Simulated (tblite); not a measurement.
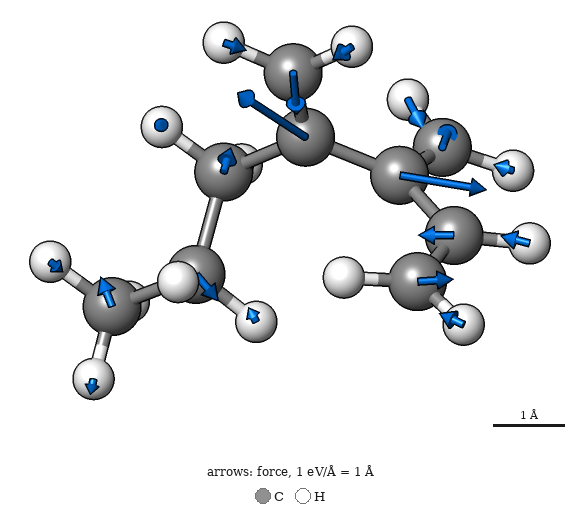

Starting geometry of C9H14 with the computed forces as blue arrows. A ball-and-stick model, seen at a tilt.

All numbers below come from tblite 0.8.0, GFN2-xTB geometry optimisation, gas phase. 

**Is this structure relaxed? If not, where do the atoms go?**

It isn't relaxed: the largest force vector, on a C atom, is 1.70 eV/Å. The final displacements have little in common with the starting forces (cosine between the two patterns 0.11). The energy falls by 12.9 kJ/mol in 122 geometry steps. An H atom moves most after the best rigid fit: 0.42 Å. By element the largest moves are H 0.42 Å, C 0.21 Å. Some distances before and after: C–C 1.461 → 1.483 Å, C–C 1.347 → 1.325 Å, C–H 1.098 → 1.077 Å, C–C 1.479 → 1.458 Å. Bond angles that change, for instance: C–C–C 124.0° → 118.9°, H–C–H 105.1° → 108.3°, C–C–C 117.9° → 120.8°.
